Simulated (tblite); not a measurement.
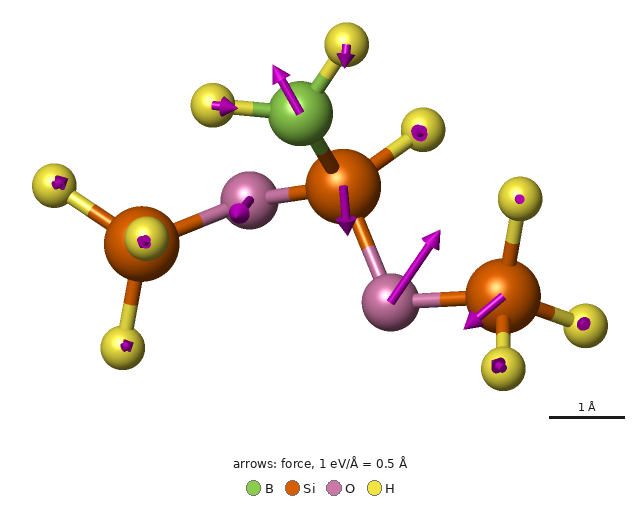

Starting geometry of BSi$_{3}$H$_{9}$O$_{2}$ with the computed forces as purple arrows. A ball-and-stick model, seen at a tilt.

Theory: tblite 0.8.0, GFN2-xTB geometry optimisation, gas phase. 

What follows when this structure is relaxed?

Answer. It isn't relaxed: the largest force vector, on an O atom, is 2.42 eV/Å. The final displacements follow the starting forces only in part (cosine between the two patterns 0.39). Over 155 geometry steps the energy falls by 1.391 eV. The atom that moves furthest after the best rigid fit is an H atom (1.68 Å). Largest moves by element: H 1.68 Å, O 1.42 Å, B 1.10 Å, Si 0.85 Å. Among the contacts that change: O–Si 1.728 → 1.636 Å, O–Si 1.695 → 1.615 Å, O–Si 1.692 → 1.635 Å, B–H 1.198 → 1.169 Å. Bond angles that change, for instance: Si–O–Si 112.8° → 149.8°, Si–O–Si 115.1° → 151.2°, B–Si–H 108.4° → 123.1°. Among other motions, groups turn about O–Si by about 160°, O–Si by about 145°, O–Si by about 75°.

Time and hardware: the GFN2-xTB geometry optimisation behind this (15 atoms in its input) took 1.9 s (wall time) on one thread of Arm Neoverse N1, with a peak memory of 0.18 GiB. The host was shared with other jobs.
